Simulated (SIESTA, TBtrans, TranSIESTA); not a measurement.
# Green-function transport: 11 atomic layers of ZnSe(001), Se-terminated, between Pd(100) leads (relaxed at zero bias, lead layers held), part 4 of 4

A study of how the conductance of 11 atomic layers of ZnSe(001), Se-terminated, between Pd(100) leads (relaxed at zero bias, lead layers held) changes with the level of theory. The current runs along the third cell vector; the first and last atoms are layers of the leads.

SIESTA 5.4.2, TranSIESTA 5.4.2 and TBtrans 5.4.2; PBE, numerical atomic orbitals (DZP), PseudoDojo norm-conserving files converted to PSML; other levels are named step by step (the session's first sound run).

So far, conductance (G₀): step 5 (T(E) at 0 V) 0.00568; step 7 (case periodic cell) 0.00563; step 9 (case basis SZP, periodic cell) 9.2e-4; step 11 (LDA PseudoDojo norm-conserving, case functional LDA, periodic …) 0.00947.

In doubt: a PseudoDojo file used here is known to give poor structures and forces (step 13), which bears on pressures, cells, forces and phonons.

**13. T(E) at 0 V (run 2)**

This step: PBE, numerical atomic orbitals (DZP), PseudoDojo norm-conserving files converted to PSML; Hamiltonian of the periodic cell between leads' self-energies (TBtrans 5.4.2).

TBT.fdf reads:

```
TS.Voltage 0 eV
TBT.HS DEV.TSHS
%block TBT.k
  28 0 0 0.0
  0 28 0 0.0
  0 0 1 0.0
%endblock TBT.k
%block TBT.Contour.line
  from -0.62 eV to 0.62 eV
  delta 0.04 eV
  method mid-rule
%endblock TBT.Contour.line
TBT.T.Bulk true
TBT.DOS.Gf true
TBT.T.Eig 0
TBT.Elecs.Eta 0.0001 eV
%include DEV.fdf
```

Run with:

```
$ OMP_NUM_THREADS=1 mpirun -n 4 tbtrans TBT.fdf > dense.tbt0.out
```

Output:

```text
[set-up: chosen lines alone; mixer, timer, moment and ruler lines and repeats of a warning are left out throughout]
                           *  WELCOME TO TBtrans  *
reinit: Reading from file TBT.fdf
reinit: System Label: DEV
tbt: Number of transport k-points = 394
tbt: Electronic temperature (reference)             =  300.0000 K
tbt: No applied bias
tbt:           >> Electrodes <<
tbt: >> Left
tbt:   Chemical shift                               =    0.000000 eV
tbt:   Electronic temperature                       =  300.000000 K
[...]
tbt:   Electronic temperature                       =  300.000000 K
tbt:   Electrode self-energy imaginary Eta          =  0.1000E-03 eV
ts:              >> TBtrans contour <<
 Left principal cell is perfect!
 Right principal cell is perfect!
Region (21): [A]-device
  [ 9 -- 29 ]
  [ 1 -- 8 ]
  [ 9 -- 14 ]
  [ 30 -- 37 ]
  [ 23 -- 29 ]
Region (4): [TRI] device region
tbt: [memory] sum of electrode and sparse: 14.364 MB
tbt: Estimated file size of DEV.TBT.nc: 32.634 MB
[...]
Currents (ensure entire Fermi function window):
Left -> Right, V [V] / I [A]:  0.00000     V /  0.00000     A
Left -> Right, V [V] / P [W]:  0.00000     V /  0.00000     W
```

Wall time 20 min (4 MPI ranks of Arm Neoverse V1, shared host); peak memory 0.24 GiB.

One spin. The transmission by energy, zero at the Fermi level:

```csv
energy (eV),transmission
-0.600,0.00257
-0.520,0.00279
-0.400,0.00326
-0.320,0.00356
-0.240,0.00444
-0.120,0.00550
-0.040,0.00572
0.000,0.00603
0.040,0.00554
0.080,0.0124
0.120,0.00494
0.240,0.00871
0.320,0.00184
0.400,0.00229
0.520,0.00356
0.600,0.00478
```

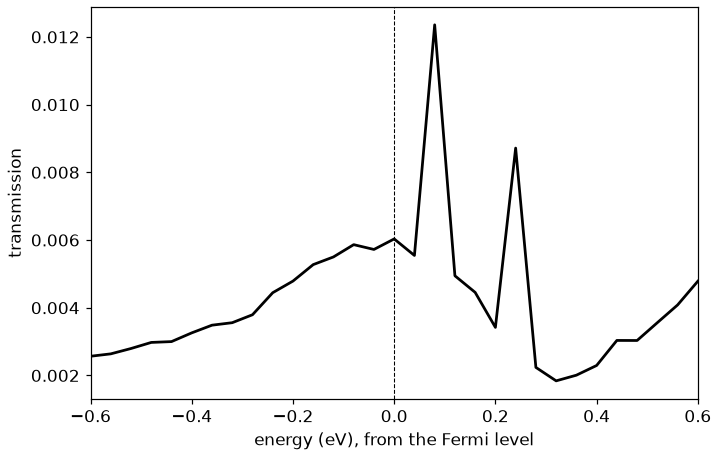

Transmission, plotted against energy.

The conductance is 0.00618 G0, 8.9 % over that of the case PBE, DZP. Per area that is a resistance of 0.324 Ω µm².

**14. Levels compared**

This step: transmission of one junction over levels of basis, functional and code, with cost (SIESTA post-processed).

The levels are set side by side. They share one geometry, unless a row names other leads, so they differ by the settings that each row names.

Times from shared hosts. Ladder, by row:

```csv
level,program,"T at E_F, sum over listed spins",conductance (G0),r.m.s. of T(E) from the first row,"core-minutes, all zero-bias steps"
"PBE, DZP",TBtrans,0.005355,0.00568,0,276.5
periodic cell,TBtrans,0.005316,0.005627,8.45e-4,114.1
"basis SZP, periodic cell",TBtrans,8.26e-4,9.21e-4,0.003808,45.69
"functional LDA, periodic cell",TBtrans,0.008201,0.009466,0.004425,142.9
"periodic cell, transverse k mesh 28×28",TBtrans,0.006031,0.006184,5.69e-4,180.6
```

1e-10 stands for smaller values and for energies where a level's lead has no channel. Table of transmission by energy, zero at the Fermi level:

```csv
energy (eV),"PBE, DZP",periodic cell,"basis SZP, periodic cell","functional LDA, periodic cell","periodic cell, transverse k mesh …"
-0.600,0.00262,0.00258,7.3e-4,0.00369,0.00257
-0.440,0.00291,0.00285,6.5e-4,0.00417,0.00300
-0.280,0.00399,0.00390,8.4e-4,0.00572,0.00379
-0.160,0.00484,0.00472,8.3e-4,0.00705,0.00527
-0.080,0.00595,0.00577,8.3e-4,0.00866,0.00586
0.000,0.00535,0.00532,8.3e-4,0.00820,0.00603
0.080,0.0103,0.0105,6.5e-4,0.0316,0.0124
0.160,0.00463,0.00483,5.5e-4,0.00734,0.00445
0.240,0.00694,0.0116,4.4e-4,0.00861,0.00871
0.280,0.00161,0.00165,4.3e-4,0.00278,0.00224
0.440,0.00336,0.00351,8.6e-4,0.00632,0.00303
0.600,0.00502,0.00509,3.6e-4,0.00895,0.00478
```

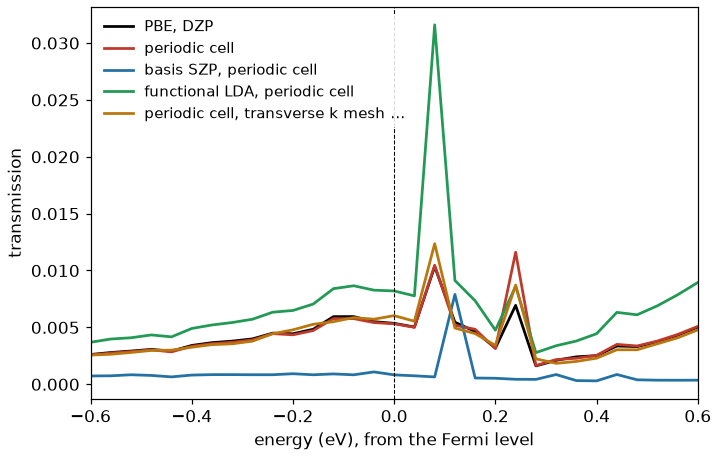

Transmission, plotted against energy.

**15. What came out**

```
conductance, PBE, DZP                                                                : 0.00568 G₀
conductance, periodic cell                                                           : 0.00563 G₀
conductance, basis SZP, periodic cell                                                : 9.2e-4 G₀
conductance, functional LDA, periodic cell                                           : 0.00947 G₀
conductance, periodic cell, transverse k mesh 28×28                                  : 0.00618 G₀
largest force component left on a free atom in the relaxation shown, at its settings : 0.0486 eV/Å
```

The conductance is 0.00568 G0 by PBE, DZP and spans 9.2e-4 (basis SZP, periodic cell) to 0.00947 G0 (functional LDA, periodic cell) over the 5 levels of the ladder counted here; side tests aren't counted. So the choice decides the result. In the case PBE, DZP the junction passes 0.18 % of what the lead's channels allow, which is tunnelling. Among rungs that give a conductance the cost spans 46 to 276 core-minutes on shared hosts, where costs within about 30 % count as alike and the number of cycles enters too; among the ladder's rungs the cheapest within 10 % of the conductance by PBE, DZP is periodic cell, a match at the Fermi level that need not hold over the whole curve. In the case functional LDA, periodic cell T(E) doesn't run one way near the Fermi level; it lies from 0.0078 to 0.032 within 0.08 eV. T(E) is not on one transverse mesh throughout (14×14 and 28×28), so differences between cases hold the meshes' errors too. TranSIESTA warns that the electrodes have fewer than the 20 k-points along the current that it recommends. The first level has open boundaries; rungs on a periodic cell are best compared with each other, since against an open run the change of boundary enters too. The barrier is strained to the lead's lattice, with one termination and registry; semilocal functionals give it too small a gap. Of the session's 17 records, 4 are not shown: repeated electrode runs and relaxations, cycles of the same form as earlier ones, some side tests of settings, or summaries that rest on unsound runs.

[Logs are printed without paths, hosts, clocks, repeated set-up lines and the standing remarks that a program may print on its own settings, such as how far it seeks lower states.]

[Hosts, paths, dates, database ids (printed as entryN), source tags and the programs' standing remarks are cut or masked in the printed files.]

[The hand estimate by Mott's formula is printed only where it lies within 25 % of the full integral.]
